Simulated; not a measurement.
C₂H₆InNO: molecular dynamics (part 2 of 2)

C₂H₆InNO; RKS r2SCAN/def2-SVP. The geometry comes from this level: PBE0-D4/def2-TZVP.

Geometry of the input (Å):
```
C  -0.6437  1.0220  1.6382
In 0.0037  -0.0484  -0.1011
N  1.8874  -0.7732  -0.1297
C  -1.0708  -0.5369  -1.9877
O  -2.1913  -0.1661  -2.2128
H  0.2154  1.2971  2.2503
H  -1.3124  0.3933  2.2283
H  -1.1862  1.9224  1.3498
H  2.2910  -1.2928  -0.8915
H  2.5517  -0.6653  0.6193
H  -0.5448  -1.1521  -2.7631
```

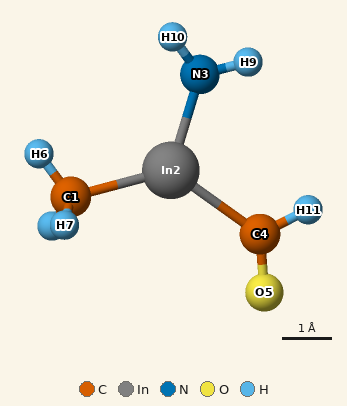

**Figure 1.** The geometry at step 13 of the log (ball-and-stick view, seen at a tilt; atoms are numbered from 1 in the order of the input).

**Trajectory as extended XYZ, continued**
```
11
Properties=species:S:1:pos:R:3:forces:R:3 step=7 time_fs=14.0 energy=-10875.59867 temperature=179.1
C    -0.6163    0.9662    1.6301   -0.9915  -0.0568   1.2821
In    0.0144   -0.0440   -0.0644   -1.0772  -0.4396  -0.9749
N     1.8854   -0.6704   -0.2129    0.5423  -0.2794  -0.4551
C    -1.0944   -0.5229   -1.9992    0.4883   0.6884   1.3719
O    -2.1957   -0.1832   -2.3256   -0.3908  -0.0745  -0.3129
H     0.1743    1.2484    2.3532   -0.3874  -0.2122  -0.0711
H    -1.5198    0.4679    2.0958    1.0508   0.1984  -0.0821
H    -1.0525    1.8556    1.2003   -0.1562   0.9708  -0.0997
H     2.2164   -1.3527   -0.8837    0.1475  -0.0529  -0.0787
H     2.4191   -0.7125    0.6332    0.6160  -0.1019   0.5001
H    -0.4073   -1.0945   -2.6394    0.1582  -0.6404  -1.0797
11
Properties=species:S:1:pos:R:3:forces:R:3 step=8 time_fs=16.0 energy=-10875.56573 temperature=172.1
C    -0.6147    0.9680    1.6418   -1.7587   1.0611   0.2747
In    0.0152   -0.0447   -0.0615   -0.9613  -0.3560  -0.9069
N     1.9016   -0.6636   -0.2252   -0.0126   0.6147   0.4911
C    -1.0931   -0.5245   -2.0038    0.4985   0.6119   1.2226
O    -2.1983   -0.1827   -2.3356    0.3087  -0.3871  -0.3312
H     0.1798    1.2361    2.3511   -0.2412  -0.1274   0.2103
H    -1.5329    0.4768    2.0793    1.0619   0.1309   0.0763
H    -1.0747    1.9028    1.2136    0.5362  -0.2882   0.4004
H     2.2013   -1.3350   -0.8889    0.5536  -0.8182  -0.7396
H     2.4223   -0.7131    0.6348    0.5067  -0.1549   0.2203
H    -0.3497   -1.1072   -2.6113   -0.4917  -0.2868  -0.9181
11
Properties=species:S:1:pos:R:3:forces:R:3 step=9 time_fs=18.0 energy=-10875.57924 temperature=181.4
C    -0.6186    0.9726    1.6534   -0.8575   1.8951  -0.6912
In    0.0158   -0.0458   -0.0588   -0.8005  -0.2866  -0.8458
N     1.9174   -0.6555   -0.2391    0.6222  -0.0356   0.7528
C    -1.0891   -0.5257   -2.0038    0.3214   0.3436   0.5819
O    -2.2009   -0.1845   -2.3468    1.1303  -0.6361  -0.1091
H     0.1819    1.2213    2.3510   -0.0587  -0.0774   0.3933
H    -1.5006    0.4945    2.0642   -0.1075  -0.4983   0.6669
H    -1.0716    1.9345    1.2387    0.6959  -0.6860   0.4721
H     2.2145   -1.3417   -0.9231    0.2360  -0.0992   0.0593
H     2.4402   -0.7260    0.6502   -0.0765  -0.1318  -0.8192
H    -0.3192   -1.1427   -2.6148   -1.1052   0.2124  -0.4611
11
Properties=species:S:1:pos:R:3:forces:R:3 step=10 time_fs=20.0 energy=-10875.63372 temperature=222.6
C    -0.6246    0.9817    1.6634    0.4219   1.7624  -0.7048
In    0.0171   -0.0476   -0.0559   -0.5841  -0.2426  -0.7872
N     1.9344   -0.6506   -0.2525    0.4324  -0.4695  -0.0688
C    -1.0866   -0.5277   -2.0013    0.0330   0.0857  -0.0228
O    -2.2013   -0.1900   -2.3574    1.5108  -0.6565   0.1684
H     0.1855    1.2127    2.3655   -0.1580  -0.1588   0.2303
H    -1.4745    0.4991    2.0747   -0.8870  -0.8871   0.9682
H    -1.0490    1.9423    1.2809    0.3701  -0.2297   0.1795
H     2.2319   -1.3478   -0.9524   -0.0478   0.4260   0.5667
H     2.4491   -0.7485    0.6283    0.1093  -0.1236  -0.4595
H    -0.3355   -1.1803   -2.6364   -1.2006   0.4937  -0.0699
11
Properties=species:S:1:pos:R:3:forces:R:3 step=11 time_fs=22.0 energy=-10875.75713 temperature=282.3
C    -0.6268    0.9937    1.6715   -0.1562   0.2799   0.3356
In    0.0189   -0.0500   -0.0526   -0.3423  -0.2055  -0.7282
N     1.9519   -0.6490   -0.2650   -0.6142  -0.0092  -0.9385
C    -1.0858   -0.5286   -1.9981   -0.2909  -0.0635  -0.3512
O    -2.1988   -0.1968   -2.3656    1.3297  -0.4191   0.4069
H     0.1846    1.2093    2.3827   -0.1296  -0.2274   0.1155
H    -1.4816    0.4720    2.1288    0.2184  -0.0945   0.2118
H    -1.0246    1.9513    1.3334   -0.1065   0.3929  -0.1565
H     2.2363   -1.3411   -0.9586    0.0052   0.1215   0.1379
H     2.4669   -0.7666    0.5762    0.8081  -0.1883   0.8822
H    -0.3992   -1.2003   -2.6599   -0.7217   0.4133   0.0844
11
Properties=species:S:1:pos:R:3:forces:R:3 step=12 time_fs=24.0 energy=-10875.79170 temperature=334.9
C    -0.6277    1.0041    1.6795   -0.6675  -0.3766   1.0301
In    0.0207   -0.0528   -0.0490   -0.1568  -0.1843  -0.6492
N     1.9663   -0.6467   -0.2789   -0.1683   0.2214   0.5468
C    -1.0857   -0.5313   -1.9943   -0.7973   0.0628  -0.4422
O    -2.1952   -0.2024   -2.3729    0.8950  -0.0476   0.6805
H     0.1870    1.2050    2.3951   -0.0514  -0.2527   0.0070
H    -1.4730    0.4423    2.1969    0.9113   0.5783  -0.4894
H    -1.0091    1.9811    1.3811   -0.2842   0.2797  -0.1908
H     2.2355   -1.3333   -0.9657    0.0988  -0.2766  -0.3529
H     2.5336   -0.7840    0.5576    0.0281   0.0584  -0.1011
H    -0.4912   -1.1984   -2.6860    0.1923  -0.0628  -0.0388
11
Properties=species:S:1:pos:R:3:forces:R:3 step=13 time_fs=26.0 energy=-10875.73069 temperature=286.4
C    -0.6300    1.0135    1.6910   -0.5965   0.3022   0.7381
In    0.0231   -0.0559   -0.0453   -0.0317  -0.1568  -0.5573
N     1.9802   -0.6447   -0.2896    0.5300  -0.2787   0.9825
C    -1.0865   -0.5370   -1.9926   -1.0890   0.1991  -0.4378
O    -2.1909   -0.2076   -2.3798    0.3697   0.3397   0.9069
H     0.1954    1.1923    2.3957    0.1316  -0.1446  -0.0010
H    -1.4262    0.4372    2.2485    0.5263   0.5416  -0.5644
H    -1.0108    2.0273    1.4156   -0.0595  -0.5966   0.0354
H     2.2326   -1.3349   -0.9982   -0.0660   0.1016   0.0261
H     2.6060   -0.7989    0.5366   -0.7162   0.2500  -0.9192
H    -0.5723   -1.1956   -2.7139    1.0012  -0.5575  -0.2094
11
Properties=species:S:1:pos:R:3:forces:R:3 step=14 time_fs=28.0 energy=-10875.67115 temperature=269.7
C    -0.6345    1.0248    1.7059    0.3017   1.1330  -0.1663
In    0.0253   -0.0587   -0.0407    0.0706  -0.1191  -0.4749
N     1.9936   -0.6449   -0.2971    0.2370  -0.4231   0.3205
C    -1.0905   -0.5424   -1.9926   -0.5920  -0.2847  -0.8398
O    -2.1863   -0.2132   -2.3842   -0.2898   0.7161   0.9674
H     0.2114    1.1694    2.3856    0.3312   0.0626   0.0324
H    -1.3570    0.4522    2.2794   -0.6336  -0.1434   0.0205
H    -1.0176    2.0583    1.4423    0.1058  -1.0696   0.1849
H     2.2269   -1.3245   -1.0338   -0.1590   0.3323   0.2662
H     2.6535   -0.8062    0.4856   -0.5455   0.2256  -0.4971
H    -0.6197   -1.2130   -2.7501    1.1735  -0.4295   0.1861
11
Properties=species:S:1:pos:R:3:forces:R:3 step=16 time_fs=32.0 energy=-10875.60270 temperature=262.2
C    -0.6297    1.0608    1.7266    1.2003  -1.0612   0.8289
In    0.0269   -0.0633   -0.0320    0.1562  -0.0478  -0.4226
N     2.0114   -0.6491   -0.3196   -1.0045   0.1979  -0.2943
C    -1.1018   -0.5528   -2.0012    0.9368  -1.3949  -1.3413
O    -2.1814   -0.2241   -2.3922   -1.0071   0.9178   0.6383
H     0.2919    1.1175    2.3612   -0.3463   0.4356  -0.4408
H    -1.2920    0.4502    2.3690   -0.3495   0.2255  -0.4549
H    -1.0256    2.0480    1.4967   -0.1935   0.2189  -0.0130
H     2.2151   -1.2824   -1.0849   -0.1144  -0.0787  -0.2895
H     2.7210   -0.8156    0.3708    0.2958   0.1073   0.6947
H    -0.5915   -1.2739   -2.7858    0.4262   0.4794   1.0945
11
Properties=species:S:1:pos:R:3:forces:R:3 step=17 time_fs=34.0 energy=-10875.58663 temperature=318.7
C    -0.6172    1.0792    1.7384    0.7726  -2.4600   1.3897
In    0.0272   -0.0657   -0.0283    0.1555  -0.0051  -0.4038
N     2.0196   -0.6531   -0.3348   -0.9136   0.3681   0.2173
C    -1.1044   -0.5650   -2.0108    1.1567  -1.1685  -0.7696
O    -2.1822   -0.2289   -2.3947   -0.8839   0.7119   0.3968
H     0.3215    1.1154    2.3388   -0.2659   0.5779  -0.3016
H    -1.2776    0.4482    2.4244    0.2710   0.7327  -1.0712
H    -1.0362    2.0401    1.5279   -0.3723   0.8952  -0.1653
H     2.1989   -1.2583   -1.1211   -0.0138  -0.2555  -0.4456
H     2.7652   -0.8143    0.3323   -0.0354   0.1472   0.3520
H    -0.5497   -1.2836   -2.7551    0.1289   0.4560   0.8013
11
Properties=species:S:1:pos:R:3:forces:R:3 step=18 time_fs=36.0 energy=-10875.64364 temperature=323.7
C    -0.6016    1.0893    1.7561   -0.0001  -1.3557   0.3632
In    0.0280   -0.0683   -0.0253    0.1478   0.0342  -0.3705
N     2.0281   -0.6589   -0.3494   -0.4379   0.0995   0.3707
C    -1.1012   -0.5822   -2.0215    0.5376  -0.2824   0.1298
O    -2.1842   -0.2299   -2.3951   -0.1985   0.2703   0.2782
H     0.3379    1.1279    2.3090    0.3507   0.6796   0.1615
H    -1.2442    0.4780    2.4411   -0.0129   0.3019  -0.6932
H    -1.0634    2.0623    1.5550    0.1474   0.0453  -0.0497
H     2.1864   -1.2379   -1.1728    0.0123  -0.0054   0.0192
H     2.8138   -0.8118    0.3029   -0.6493   0.1987  -0.2512
H    -0.5074   -1.2745   -2.6991    0.1031   0.0141   0.0421
11
Properties=species:S:1:pos:R:3:forces:R:3 step=19 time_fs=38.0 energy=-10875.55547 temperature=270.3
C    -0.5855    1.0956    1.7741   -0.2423   0.4209  -1.4639
In    0.0293   -0.0702   -0.0229    0.1703   0.0686  -0.3494
N     2.0366   -0.6673   -0.3607   -0.5837  -0.0414  -0.0450
C    -1.0950   -0.5990   -2.0322   -0.2147   0.5762   0.8513
O    -2.1855   -0.2295   -2.3947    0.6695  -0.2546   0.1969
H     0.3517    1.1562    2.2780    1.0989   0.7287   0.6651
H    -1.2010    0.5164    2.4230   -0.9870  -0.8262   0.5348
H    -1.0920    2.0815    1.5813    0.6631  -0.7232  -0.0047
H     2.1814   -1.2127   -1.2239    0.0461   0.2372   0.5376
H     2.8381   -0.8066    0.2752   -0.6409   0.1294  -0.3337
H    -0.4533   -1.2684   -2.6495    0.0208  -0.3156  -0.5889
11
Properties=species:S:1:pos:R:3:forces:R:3 step=20 time_fs=40.0 energy=-10875.54629 temperature=280.4
C    -0.5689    1.1042    1.7875    0.5518   0.1745  -1.0966
In    0.0312   -0.0712   -0.0206    0.2479   0.1011  -0.3327
N     2.0445   -0.6765   -0.3705   -1.5935   0.3638  -0.3033
C    -1.0886   -0.6120   -2.0412   -0.3422   0.7664   0.9964
O    -2.1836   -0.2307   -2.3953    1.2752  -0.6335   0.1159
H     0.4040    1.2094    2.2666    0.1832   0.4936   0.3527
H    -1.1895    0.5147    2.4266   -0.6921  -0.7982   0.6103
H    -1.0950    2.0669    1.6074    0.4941  -0.3314  -0.1797
H     2.1771   -1.1691   -1.2556    0.1698   0.0004   0.2509
H     2.8416   -0.7998    0.2368    0.1389  -0.0150   0.2238
H    -0.3953   -1.2773   -2.6275   -0.4331  -0.1216  -0.6377
```

**Key numbers**

| quantity | value |
| --- | --- |
| outcome | finished |
| mean temperature over the second half | 281 K |
| trajectory | 20 steps, 40 fs |
| ensemble | nvt_langevin |
| temperature in the input | 500 K |
| time step | 2 fs |
| potential energy (last step) | −10875.5463 eV |
| SCF solution under orbital rotations (last step) | stable |
| largest force (length of the vector) (last step) | 1.662 eV/Å |
| dipole moment (last step) | 2.38 D |
| hardware | 4 threads of Arm Neoverse V1, 23 GiB of memory available, shared host |
| wall time | 48 s (CPU time 3 min) |
| peak memory | 0.18 GiB |

So short a trajectory is not equilibrated. The logged temperature at the start can lie below the typed one, since it is counted over all degrees of freedom. The mean temperature stays far from the 500 K of the thermostat over the second half: the run isn't equilibrated.
